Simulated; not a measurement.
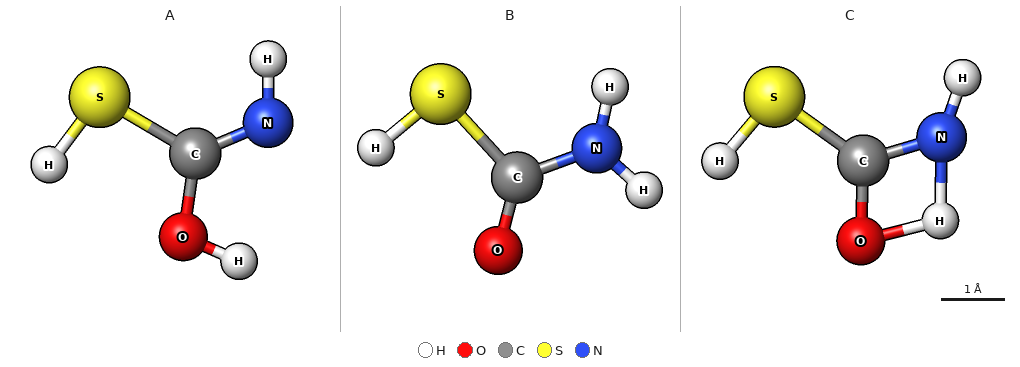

Three geometries of CH3NOS: a saddle point and the two minima that it joins, in shuffled order. The picture is a ball-and-stick view, seen face on. Sticks join atoms that are closer than about 1.2 times the sum of their covalent radii (a little more with hydrogen).

Stationary points at PBE0-D4/def2-TZVP, single-point energies with PBE0-D4 (def2-TZVPP where no basis is named). The energies are electronic, without zero-point or thermal terms, and both ends are the minima reached downhill from the saddle, with any fragments still in contact.

Identify the saddle point and describe the reaction.

Frame C is the saddle point. From A over the saddle to B, a bond forms: H–N (2.26 → 1.33 → 1.00 Å). A bond breaks: H–O (0.97 → 1.30 → 2.51 Å). The saddle has one imaginary mode, 1921i cm⁻¹. With PBE0-D4 the barrier is 31.4 kcal/mol from A and 47.5 kcal/mol from B, and B lies 16.1 kcal/mol below A.

Wall times with 7 atoms in the input: PBE0-D4/def2-TZVPP (3 runs), 2.4 s each; PBE0-D4/def2-TZVP vibrational analysis (3 runs), 75 to 76 s each. They ran on 2 threads of Arm Neoverse V1. This isn't a like-for-like benchmark. The hosts were shared, and the program was a development build.
